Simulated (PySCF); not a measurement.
Run report: HF, geometry relaxation

The run: geometry relaxation of HF. Method and program: RKS PBE0-D4/def2-TZVP, density fitting (PySCF 2.14.0).

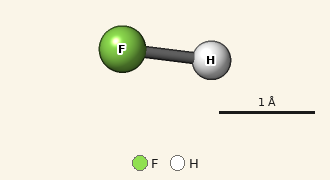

Figure 1. The structure as given in the input (ball-and-stick view, seen at a tilt). Bond lengths as drawn: F–H 0.97 Å.

**Results in brief**

```json
{"quantity": "outcome", "value": "converged"}
{"quantity": "total energy", "value": "−2731.8039 eV"}
{"quantity": "largest force (length of the vector) at the end", "value": "under 0.001 eV/Å"}
{"quantity": "hardware", "value": "4 threads of Arm Neoverse V2, 23 GiB of memory available, shared host"}
{"quantity": "wall time", "value": "1.8 s (CPU time 4.1 s)"}
{"quantity": "peak memory", "value": "0.32 GiB"}
```

**Input**
```python
import json, numpy as np
from pyscf import gto, scf, dft, mp, cc
EV, BOHR = 27.211386245988, 0.529177210903
mol = gto.M(atom="""
F 2.179769 -0.688231 0.071037
H 1.433665 -0.428316 -0.487967
""", basis="def2-tzvp", charge=0, spin=0, max_memory=8670, verbose=0)
def mean_field(mol, dm=None):
    mf = dft.RKS(mol, xc="pbe0").density_fit()
    mf.conv_tol = 1e-9; mf.grids.level = 4
    mf.kernel(dm0=dm)
    if not mf.converged: mf = mf.newton().run(mf.mo_coeff, mf.mo_occ)
    assert mf.converged
    return mf
def d4(mol):
    from pyscf.dispersion.dftd4 import DFTD4Dispersion
    real = gto.M(atom=[(mol.atom_pure_symbol(i), mol.atom_coord(i)) for i in range(2)], unit='B', charge=mol.charge, spin=None, basis='def2-svp', verbose=0)
    r = DFTD4Dispersion(real, xc="pbe0", atm=True).get_dispersion(grad=True); return r["energy"], r["gradient"]
def energy_and_gradient(mol, dm=None):
    mf = mean_field(mol, dm); e, g = d4(mol)
    return mf, (mf.e_tot + e) * EV, (mf.nuc_grad_method().kernel()[:2] + g) * EV / BOHR
out = {}
# rational-function steps on a BFGS-updated Hessian; the first Hessian (eV/A^2) comes from GFN2-xTB
H = np.load("h0.npy"); x = mol.atom_coords(unit="A").ravel(); dm = old = None; trust = 0.2; steps = []
for it in range(90):
    mol.set_geom_(x.reshape(-1, 3), unit="A"); mf, e, g = energy_and_gradient(mol, dm); g = g.ravel(); dm = mf.make_rdm1()
    print(f"relax step {it + 1}: E = {e:.6f} eV, largest force component {abs(g).max():.4f} eV/A", flush=True); steps.append([e, x.reshape(-1, 3).tolist(), (-g).reshape(-1, 3).tolist()])
    if abs(g).max() < 0.008: out['converged'] = True; break
    if old is not None:
        s, z = x - old[0], g - old[1]
        if s @ z > 1e-8: H = H + np.outer(z, z) / (s @ z) - np.outer(H @ s, H @ s) / (s @ H @ s)
        trust = max(0.03, trust / 2) if e > old[2] + 1e-4 else min(0.35, trust * 1.3)
    w, V = np.linalg.eigh(H); w = np.maximum(abs(w), 0.08); f = V.T @ g; M = np.diag(np.append(w, 0.0)); M[-1, :-1] = M[:-1, -1] = f
    dx = V @ (-f / (w - np.linalg.eigvalsh(M)[0])); big = np.linalg.norm(dx.reshape(-1, 3), axis=1).max(); dx *= min(1, trust / big)
    old = (x, g, e); x = x + dx
out.update(energy=e, forces=steps[-1][2], positions=steps[-1][1], steps=steps)
out['s2'] = mf.spin_square()[0]; out['nelec'] = mol.nelec
print(f"Total energy {out['energy']:.6f} eV, <S^2> {out['s2']:.4f}")
json.dump(out, open("out.json", "w"), default=float)
```

Launched with:
```bash
OMP_NUM_THREADS=4 python run.py
```

**What the program printed**
```
relax step 1: E = -2731.741914 eV, largest force component 1.8873 eV/A
relax step 2: E = -2731.789545 eV, largest force component 1.0701 eV/A
relax step 3: E = -2731.803432 eV, largest force component 0.1746 eV/A
relax step 4: E = -2731.803860 eV, largest force component 0.0132 eV/A
relax step 5: E = -2731.803863 eV, largest force component 0.0003 eV/A
```

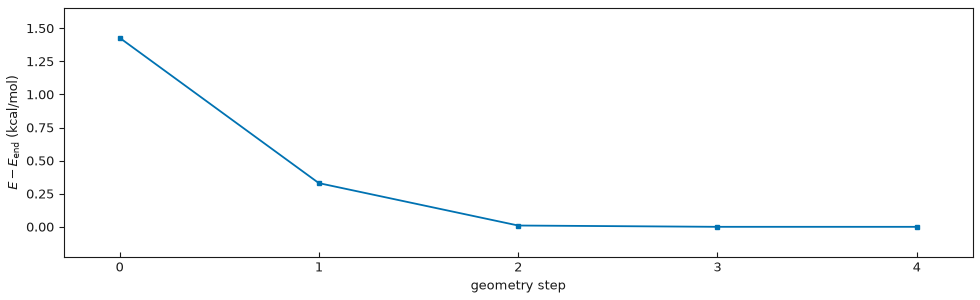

Figure 2. Progress of the relaxation, step by step (the first geometry is step 0 here and step 1 in the log).

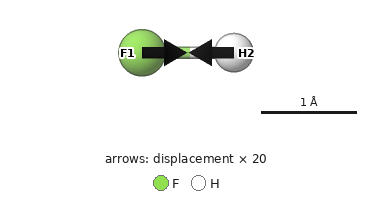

Figure 3. The starting structure with the displacements as black arrows, magnified 20 times (ball-and-stick view, seen on its broad side). The two geometries are laid on each other by the best rigid fit. The energy falls by 1.43 kcal/mol in 4 geometry steps. The largest force component goes from 1.9 to 0.00026 eV/Å. The largest moves after the best rigid fit, 0.024 Å, are those of F1 and H2. By element the largest moves are H 0.024 Å, F 0.024 Å. Among the contacts that change: F1–H2 0.968 → 0.920 Å. (Atoms are counted from 1 in the order of the input.)

```
Total energy -2731.803863 eV, <S^2> 0.0000
```

**Trajectory as extended XYZ (Å, eV, eV/Å), 5 frames, from step=1 to step=5**
```
2
Properties=species:S:1:pos:R:3:forces:R:3 step=1 energy=-2731.74191
F     2.1798   -0.6882    0.0710   -1.8873   0.6572  -1.4141
H     1.4337   -0.4283   -0.4880    1.8872  -0.6574   1.4140
2
Properties=species:S:1:pos:R:3:forces:R:3 step=2 energy=-2731.78955
F     2.1530   -0.6794    0.0508    1.0701  -0.3730   0.8016
H     1.4601   -0.4379   -0.4683   -1.0701   0.3729  -0.8017
2
Properties=species:S:1:pos:R:3:forces:R:3 step=3 energy=-2731.80343
F     2.1624   -0.6834    0.0575   -0.1746   0.0607  -0.1309
H     1.4502   -0.4352   -0.4760    0.1746  -0.0609   0.1308
2
Properties=species:S:1:pos:R:3:forces:R:3 step=4 energy=-2731.80386
F     2.1608   -0.6839    0.0559   -0.0132   0.0044  -0.0100
H     1.4513   -0.4365   -0.4756    0.0132  -0.0046   0.0099
2
Properties=species:S:1:pos:R:3:forces:R:3 step=5 energy=-2731.80386
F     2.1603   -0.6849    0.0550    0.0002  -0.0002   0.0001
H     1.4511   -0.4376   -0.4762   -0.0003   0.0001  -0.0002
```
